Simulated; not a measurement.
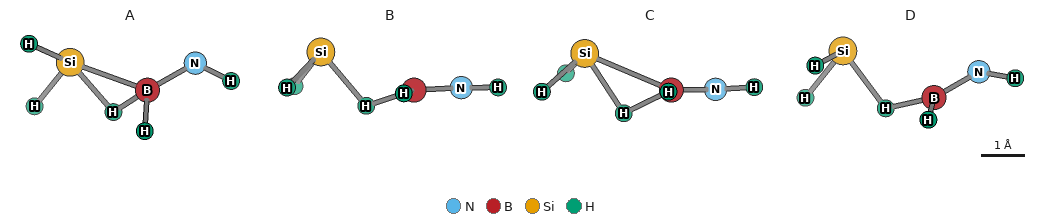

4 geometries from one relaxation of BSiNH$_{5}$ (charge −1), in shuffled order. Style: ball-and-stick. Shown at a tilt.

It is one of the separated reactants of a reaction.

Theory: RKS PBE-D4/def2-SVPD. (force threshold 0.03 eV/Å; at most 250 steps)

Q: Put them in the order of the run, from the start to the converged end.

A: A, D, B, C. They are steps 0, 4, 10, 18, at +46.6 kcal/mol, +6.08 kcal/mol, +1.65 kcal/mol relative to the last. The energy falls by 46.6 kcal/mol in 16 accepted moves (18 points after the start). Largest force component: 3.5 eV/Å at the start, 0.019 eV/Å at the end. The line search rejected the trial steps at points 6, 15 of the run. An H atom moves most after the best rigid fit: 1.14 Å. By element the largest moves are H 1.14 Å, N 0.70 Å, Si 0.34 Å, B 0.14 Å. Near-neighbour distances that change, for instance: B–Si 2.041 → 2.274 Å, B–H 1.150 → 1.361 Å, H–Si 1.550 → 1.680 Å, H–Si 1.515 → 1.552 Å. Bond angles that change, for instance: H–Si–H 128.9° → 82.8°, H–B–H 88.2° → 110.5°, N–B–H 127.2° → 111.4°. Cost: 29 s on 2 threads of Arm Neoverse V1 (shared host).
